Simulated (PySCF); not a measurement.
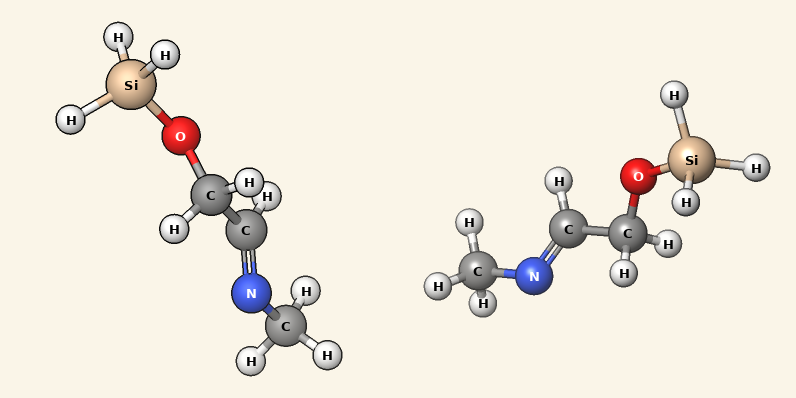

Both panels show the same species.

Computed geometry: GFN2-xTB optimisation. No frequency run is at hand to confirm it as a minimum.

What does the picture show?

It has 15 atoms: 3 carbon, 9 hydrogen, 1 nitrogen, 1 oxygen and 1 silicon (C₃H₉NOSi). SMILES: `C/N=C/CO[SiH3]`. It has no ring. Among its groups: imine, Si–H bond, Si–O bond. This geometry has C1 symmetry. Coordination: 2 C tetrahedral; 1 N bent; 1 C trigonal planar; 1 O bent; 1 Si tetrahedral.

More results for the same structure follow; atom numbers are the same in all pictures, views and colours differ.

**Geometry**

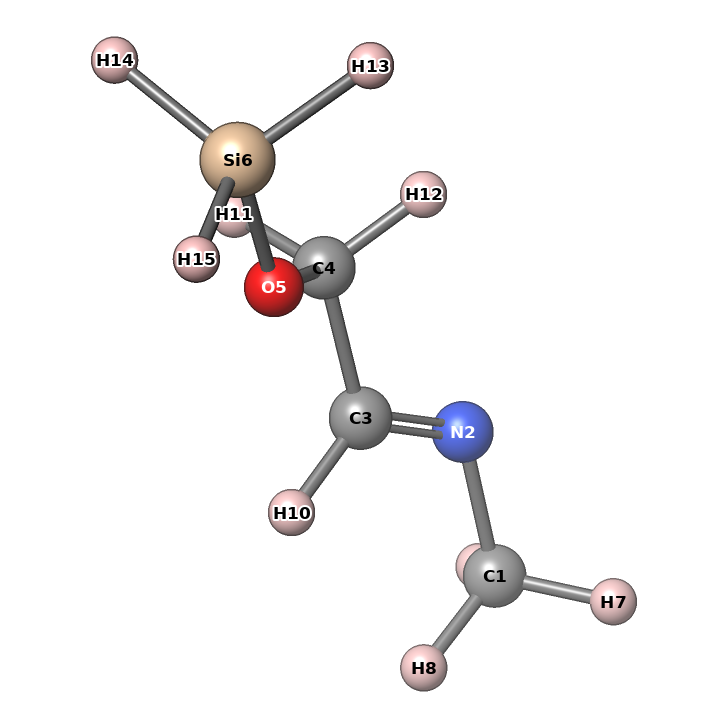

C4 lies behind O5. The molecule seen a little off the O5–C4 bond, O5 in front. Distant atoms are faded towards the background colour. No frequency run is at hand to confirm it as a minimum.

> What is the torsion angle Si6–O5–C4–C3? The sign is positive where the front bond must turn clockwise to cover the back bond.

173°, antiperiplanar (anti).

**Electronic properties**

No frequency run is at hand to confirm it as a minimum. Method: B3LYP/pcJ-1, gas phase (PySCF 2.14.0).

> What is the dipole moment?

0.61 D.

**Spin–spin coupling**

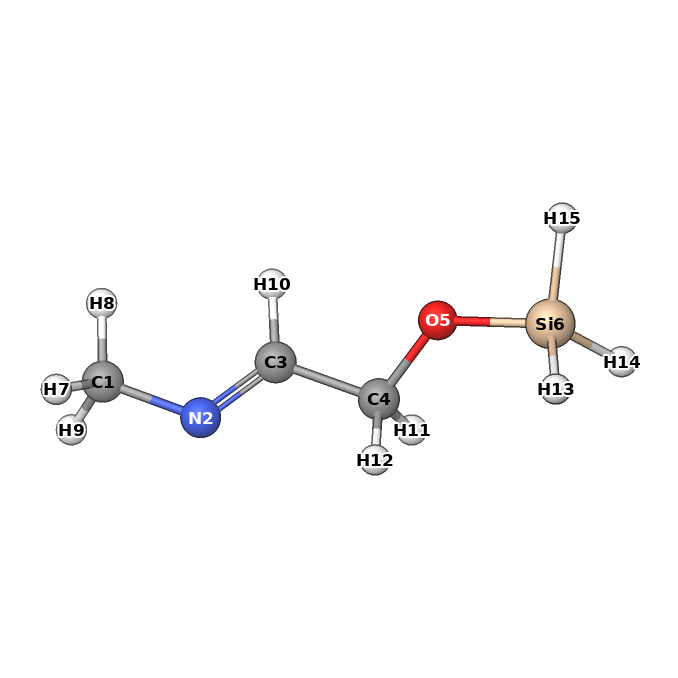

No frequency run is at hand to confirm it as a minimum. Method: B3LYP/pcJ-1 indirect spin-spin coupling, non-relativistic, gas phase (PySCF 2.14.0). Isotopes: 13C, 1H, 15N, 17O, 29Si.

Give the spin–spin coupling constants of these pairs, with the number of bonds between them: C1/N2, O5/Si6, N2/O5, N2/H11, Si6/H12.

```
    pair  bonds apart  J (Hz)
  C1, N2            1     1.7
 O5, Si6            1   −26.0
  N2, O5            3     2.5
 N2, H11            3    −2.3
Si6, H12            3    −2.2
```

**Quadrupole coupling**

No frequency run is at hand to confirm it as a minimum. Electric field gradients from the ground-state density, B3LYP/pcJ-1 (PySCF 2.14.0), non-relativistic apart from any core potentials.

Give the largest field-gradient component, the quadrupole coupling constant and the asymmetry for 14N at N2 (Q = 20.44 mb), 17O at O5 (Q = −25.6 mb).

| atom | V_zz (a.u.) | e²qQ/h (MHz) | η |
| --- | --- | --- | --- |
| N2 | −1.118 | −5.37 | 0.35 |
| O5 | 1.705 | −10.25 | 0.40 |

The geometry is semi-empirical. Around Si such bond lengths and angles can be off by a tenth of an ångström or more and by several degrees, and values that hang on the shape move with them.

Run time: the B3LYP/pcJ-1 indirect spin-spin coupling run behind this (15 atoms in its input) took 2.1 min (wall time) on one thread of Intel Xeon at 2.5 GHz, with a peak memory of 1 GiB. The host was shared, so the time is rough.
